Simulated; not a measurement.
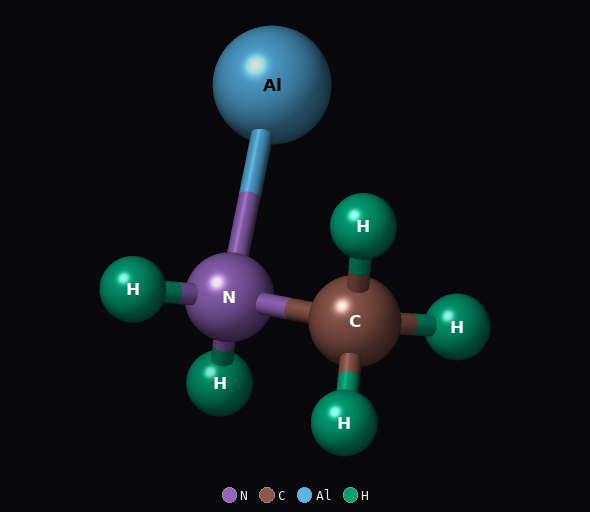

The species is neutral and a spin doublet. Computed geometry: PBE0-D4/def2-TZVP optimisation. No frequency run is at hand to confirm it as a minimum. Properties computed with UKS B3LYP-D4/def2-TZVPP.

> What is the ⟨S²⟩ of the determinant?

0.757.

> What is the dispersion correction?

−22.9 kJ/mol.

The B3LYP-D4/def2-TZVPP run behind this (8 atoms in its input) needed 19 s of wall time on 2 threads of Arm Neoverse V1. The host was shared, so the time is rough. The program was a development build.
